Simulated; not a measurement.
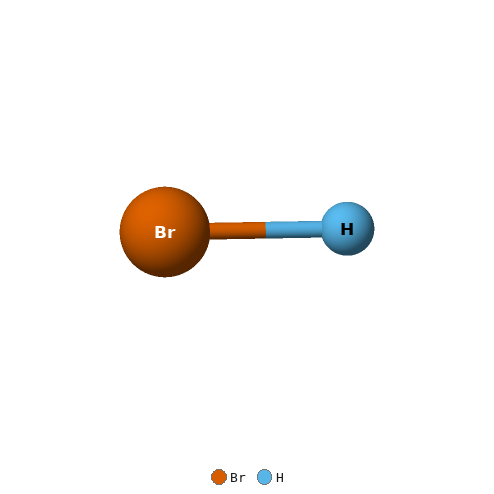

Sticks follow a distance rule. Harmonic vibrations computed with RKS PBE0-D4/def2-TZVP at a stationary point of the same level.

### Is this a minimum or a saddle point?

A minimum: no imaginary frequency, and the lowest mode lies at 2667 cm⁻¹.

### How many vibrational modes are there, and where do they lie?

1 modes: 2667 cm⁻¹.

The PBE0-D4/def2-TZVP vibrational analysis behind this (2 atoms in its input) took 1.9 s of wall time on 2 threads (processor not recorded). The program was a development build.
